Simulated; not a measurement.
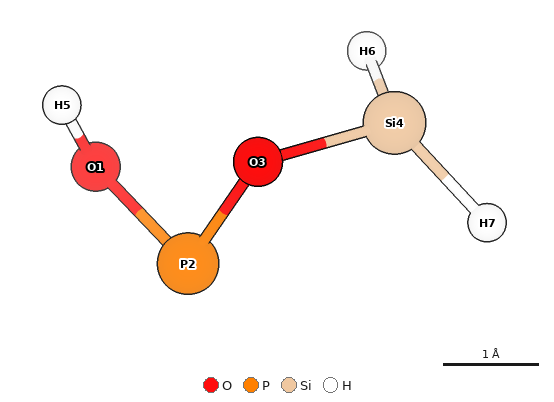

Starting structure of SiPH$_{3}$O$_{2}$ (coarse preliminary run). The picture is a ball-and-stick view, seen at a tilt.

The start comes from a force field.

Method: RKS PBE-D4/def2-SVP.

Input file:
```yaml
crystal:
  periodic: [false, false, false]
  atoms:
    - {symbol: O, position_ang: [-1.512200, 0.035300, -1.068300]}
    - {symbol: P, position_ang: [-0.094900, -0.576400, -1.277000]}
    - {symbol: O, position_ang: [0.080900, -0.963800, 0.207400]}
    - {symbol: Si, position_ang: [1.027100, 0.170300, 0.983200]}
    - {symbol: H, position_ang: [-2.080700, -0.503900, -0.500600]}
    - {symbol: H, position_ang: [0.259800, 1.484000, 1.093500]}
    - {symbol: H, position_ang: [2.381100, 0.286500, 0.516000]}
basis:
  gaussian: {orbitals: def2-SVP}
hamiltonian: {xc: pbe, dispersion: d4}
relax: {f_tol: 0.03, max_steps: 200}
```

Command:
```bash
dft run in.yaml --threads 2 --pin off --events-out ev --progress --plain --max-ram 4352MiB
```

### What does the optimiser find from here?

After 12 accepted moves (14 points after the start) the energy has fallen by 1.415 eV. Largest force component: 4.8 eV/Å at the start, 0.019 eV/Å at the end. The line search rejected the trial steps at points 10, 13 of the run, counted from 0. The atom that moves furthest after the best rigid fit is H6 (0.94 Å). Largest moves by element: H 0.94 Å, P 0.60 Å, O 0.39 Å, Si 0.36 Å. Near-neighbour distances that change, for instance: P2–H6 3.161 → 1.755 Å, O3–Si4 1.668 → 1.846 Å, Si4–H6 1.525 → 1.683 Å, Si4–H7 1.437 → 1.553 Å. Bond angles that change, for instance: O3–Si4–H6 109.5° → 82.5°, H6–Si4–H7 115.3° → 91.3°, O3–Si4–H7 116.0° → 97.2°. Among other motions, torsion angles change about O1–P2 by about 60°.

Step by step:

| step | E − E(0), eV | largest force component, eV/Å | note |
| --- | --- | --- | --- |
| 0 | 0.0000 | 4.7725 |  |
| 1 | -0.9043 | 2.7091 |  |
| 2 | -1.2387 | 0.9137 |  |
| 3 | -1.3130 | 0.7679 |  |
| 4 | -1.3567 | 0.4571 |  |
| 5 | -1.3706 | 0.5231 |  |
| 6 | -1.3784 | 0.2642 |  |
| 7 | -1.3849 | 0.0901 |  |
| 8 | -1.3956 | 0.3016 |  |
| 9 | -1.4057 | 0.2413 |  |
| 10 | -1.3981 | 0.3321 | rejected |
| 11 | -1.4126 | 0.1378 |  |
| 12 | -1.4146 | 0.0797 |  |
| 13 | -1.4133 | 0.1901 | rejected |
| 14 | -1.4153 | 0.0185 |  |

The structure at the end:

```xyz
7

O    -1.6759    0.0369   -1.0201
P    -0.0282   -0.0208   -1.0618
O     0.3559   -1.1675    0.0268
Si    0.9035    0.0516    1.2999
H    -2.0499   -0.4236   -0.2375
H     0.2305    1.1514    0.2182
H     2.3252    0.3040    0.7287
```

After the run, drawn alike:

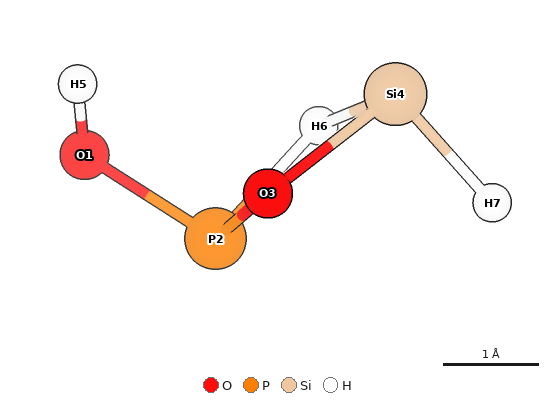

Run time: the run behind this (7 atoms in its input) took 20 s (wall time) on 2 threads of Arm Neoverse V1. The host was shared, and the program was a development build.
